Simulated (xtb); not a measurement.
# GFN2-xTB run of C2H5Cl3OSi (trichloro(ethoxy)silane)

What is the solvation energy at fixed shape (ALPB, benzene) of C2H5Cl3OSi (trichloro(ethoxy)silane) at GFN2-xTB? 

Program for the calculation: xtb 6.7.1 later snapshot.

2 further runs of the same task are left out: 2 set aside as unsound or not needed.

## (1) The structure to begin with

C2H5Cl3OSi has 12 atoms, charge 0, and is taken as a singlet. SMILES: `CCO[Si](Cl)(Cl)Cl`. Geometry: optimised at GFN2-xTB. This is one conformer, not always the lowest.

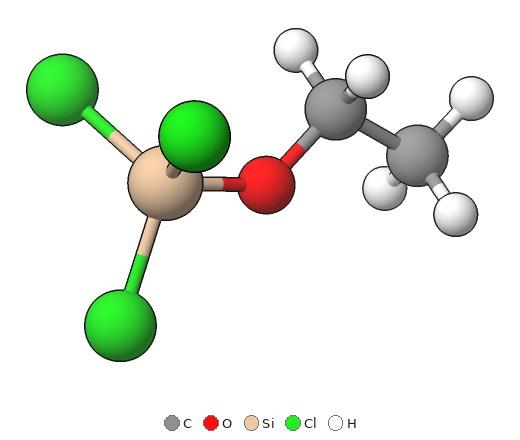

The structure, seen from a chosen angle (carbon grey, oxygen red, silicon light orange, chlorine green, hydrogen white).

## (2) The charge distribution at GFN2-xTB

input.xyz reads:

```xyz
12

C      0.64193700     1.64076400     0.85686500
C     -0.35874800     0.58583700     0.42212400
O      0.32401300    -0.42159700    -0.30457900
Si    -0.17642900    -1.77524600    -1.01181800
Cl    -1.02045500    -3.02187000     0.33313900
Cl     1.51035200    -2.52799900    -1.76370600
Cl    -1.52994800    -1.37718100    -2.45562300
H      1.40722100     1.19142800     1.48369700
H      0.13323600     2.41987500     1.41706800
H      1.12039400     2.08087500    -0.01370500
H     -1.13098200     1.02242800    -0.21955900
H     -0.84379200     0.12768400     1.29019700
```

Run with:

```console
$ xtb input.xyz -u 0 --esp --gfn 2 > xtb.out
```

Standard output:

```text
* xtb version 6.7.1
[...]
          :  # basis functions                  57          :
[...]
          :  # electrons                        44          :
[...]
          :  Hamiltonian                  GFN2-xTB          :
[...]
          :  net charge                          0          :
          :  unpaired electrons                  0          :
[...]
   *** convergence criteria satisfied after 15 iterations ***
[...]
         ::                     SUMMARY                     ::
         :::::::::::::::::::::::::::::::::::::::::::::::::::::
         :: total energy             -26.448309470108 Eh    ::
         :: gradient norm              0.000137537844 Eh/a0 ::
         :: HOMO-LUMO gap              7.247787281659 eV    ::
         ::.................................................::
         :: SCC energy               -26.591787811170 Eh    ::
         :: -> isotropic ES            0.047131679321 Eh    ::
         :: -> anisotropic ES          0.000271714352 Eh    ::
         :: -> anisotropic XC          0.001405700589 Eh    ::
         :: -> dispersion             -0.011086979411 Eh    ::
         :: repulsion energy           0.143478341063 Eh    ::
         :: add. restraining           0.000000000000 Eh    ::
         :: total charge              -0.000000000000 e     ::
         :::::::::::::::::::::::::::::::::::::::::::::::::::::
[...]
        22        2.0000           -0.4451064             -12.1120 (HOMO)
        23                         -0.1787551              -4.8642 (LUMO)
[...]
     #   Z          covCN         q      C6AA      α(0)
     1   6          3.751    -0.118    22.830     6.814
     2   6          3.713     0.083    19.322     6.281
     3   8          1.621    -0.320    19.388     5.943
     4  14          3.223     0.602   131.469    23.921
     5  17          0.812    -0.179   104.680    15.652
     6  17          0.811    -0.155   103.896    15.593
     7  17          0.812    -0.179   104.672    15.651
     8   1          0.925     0.063     2.165     2.301
     9   1          0.925     0.056     2.245     2.343
    10   1          0.925     0.063     2.165     2.301
    11   1          0.924     0.042     2.416     2.431
    12   1          0.924     0.043     2.415     2.430
[...]
molecular dipole:
                 x           y           z       tot (Debye)
 q only:       -0.019       0.928       0.553
   full:       -0.117       0.990       0.607       2.966
molecular quadrupole (traceless):
[...]
          | TOTAL ENERGY              -26.448309470108 Eh   |
          | GRADIENT NORM               0.000137537844 Eh/α |
          | HOMO-LUMO GAP               7.247787281659 eV   |
           -------------------------------------------------
[...]
```

Standard error:

```text
normal termination of xtb
```

Run time: 2.5 s. Hardware: 1 thread of Arm Neoverse N1, shared host.

Atomic charges (e):

```
atom  Mulliken
  C1    -0.118
  C2    +0.083
  O3    -0.320
 Si4    +0.602
 Cl5    -0.179
 Cl6    -0.155
 Cl7    -0.179
  H8    +0.063
  H9    +0.056
 H10    +0.063
 H11    +0.042
 H12    +0.043
```

## (3) The charge distribution at GFN2-xTB (ALPB benzene)

struc.xyz reads:

```xyz
12

C      0.641937     1.640764     0.856865
C     -0.358748     0.585837     0.422124
O      0.324013    -0.421597    -0.304579
Si    -0.176429    -1.775246    -1.011818
Cl    -1.020455    -3.021870     0.333139
Cl     1.510352    -2.527999    -1.763706
Cl    -1.529948    -1.377181    -2.455623
H      1.407221     1.191428     1.483697
H      0.133236     2.419875     1.417068
H      1.120394     2.080875    -0.013705
H     -1.130982     1.022428    -0.219559
H     -0.843792     0.127684     1.290197
```

Run with:

```console
$ xtb struc.xyz --alpb benzene --esp --gfn 2 > struc.out
```

Standard output:

```text
* xtb version 6.7.1
[...]
      * Solvation model:               ALPB
        Solvent                        benzene
[...]
        Solvent mass                       7.8110E+01 g/mol
[...]
          :  # basis functions                  57          :
[...]
          :  # electrons                        44          :
[...]
          :  Hamiltonian                  GFN2-xTB          :
[...]
          :  net charge                          0          :
          :  unpaired electrons                  0          :
[...]
   *** convergence criteria satisfied after 17 iterations ***
[...]
         ::                     SUMMARY                     ::
         :::::::::::::::::::::::::::::::::::::::::::::::::::::
         :: total energy             -26.458515608198 Eh    ::
         :: w/o Gsasa/hb/shift       -26.449459640212 Eh    ::
         :: gradient norm              0.006476095435 Eh/a0 ::
         :: HOMO-LUMO gap              7.180623761963 eV    ::
         ::.................................................::
         :: SCC energy               -26.601993949261 Eh    ::
         :: -> isotropic ES            0.047840274134 Eh    ::
         :: -> anisotropic ES          0.000150900248 Eh    ::
         :: -> anisotropic XC          0.001676224466 Eh    ::
         :: -> dispersion             -0.011063892278 Eh    ::
         :: -> Gsolv                  -0.010320977365 Eh    ::
         ::    -> Gelec               -0.001265009379 Eh    ::
         ::    -> Gsasa               -0.013730416613 Eh    ::
         ::    -> Ghb                  0.000000000000 Eh    ::
         ::    -> Gshift               0.004674448626 Eh    ::
[...]
        22        2.0000           -0.4446178             -12.0987 (HOMO)
        23                         -0.1807347              -4.9180 (LUMO)
[...]
     #   Z          covCN         q      C6AA      α(0)
     1   6          3.751    -0.119    22.850     6.817
     2   6          3.713     0.082    19.347     6.285
     3   8          1.621    -0.315    19.298     5.929
     4  14          3.223     0.606   131.349    23.910
     5  17          0.812    -0.185   104.858    15.665
     6  17          0.811    -0.166   104.243    15.619
     7  17          0.812    -0.185   104.850    15.664
     8   1          0.925     0.064     2.155     2.296
     9   1          0.925     0.063     2.165     2.301
    10   1          0.925     0.064     2.155     2.296
    11   1          0.924     0.046     2.369     2.407
    12   1          0.924     0.046     2.368     2.407
[...]
molecular dipole:
                 x           y           z       tot (Debye)
 q only:       -0.030       1.049       0.627
   full:       -0.118       1.043       0.639       3.123
molecular quadrupole (traceless):
[...]
          | TOTAL ENERGY              -26.458515608198 Eh   |
          | GRADIENT NORM               0.006476095435 Eh/α |
          | HOMO-LUMO GAP               7.180623761963 eV   |
           -------------------------------------------------
[...]
```

Standard error:

```text
normal termination of xtb
```

It took 2.5 s on 1 thread of Arm Neoverse N1, shared host.

Atomic charges (e):

```
atom  Mulliken
  C1    -0.119
  C2    +0.082
  O3    -0.315
 Si4    +0.606
 Cl5    -0.185
 Cl6    -0.166
 Cl7    -0.185
  H8    +0.064
  H9    +0.063
 H10    +0.064
 H11    +0.046
 H12    +0.046
```

## (4) Results

Level: GFN2-xTB.

| quantity | value |
| --- | --- |
| gas phase: total energy | -26.44831 Eh |
| gas phase: dipole moment | 2.97 D |
| gas phase: HOMO energy | -12.11 eV |
| gas phase: LUMO energy | -4.86 eV |
| gas phase: HOMO–LUMO gap | 7.25 eV |
| gas phase: dispersion energy | -29.11 kJ/mol |
| gas phase: mean polarisability (D4 model) | 101.7 bohr³ |
| ALPB, benzene: total energy | -26.45852 Eh |
| ALPB, benzene: dipole moment | 3.12 D |
| ALPB, benzene: HOMO energy | -12.10 eV |
| ALPB, benzene: LUMO energy | -4.92 eV |
| ALPB, benzene: HOMO–LUMO gap | 7.18 eV |
| ALPB, benzene: dispersion energy | -29.05 kJ/mol |
| ALPB, benzene: solvent term in the energy | -27.1 kJ/mol |
| ALPB, benzene: mean polarisability (D4 model) | 101.6 bohr³ |
| energy change from gas to solvent at fixed shape | -0.278 eV |

The solvent model (ALPB, benzene) lowers the energy by 0.28 eV (−26.8 kJ/mol) at the same shape. Mulliken charges (gas phase) run from -0.32 on O3 to +0.60 on Si4. Mulliken charges (ALPB, benzene) run from -0.32 on O3 to +0.61 on Si4.
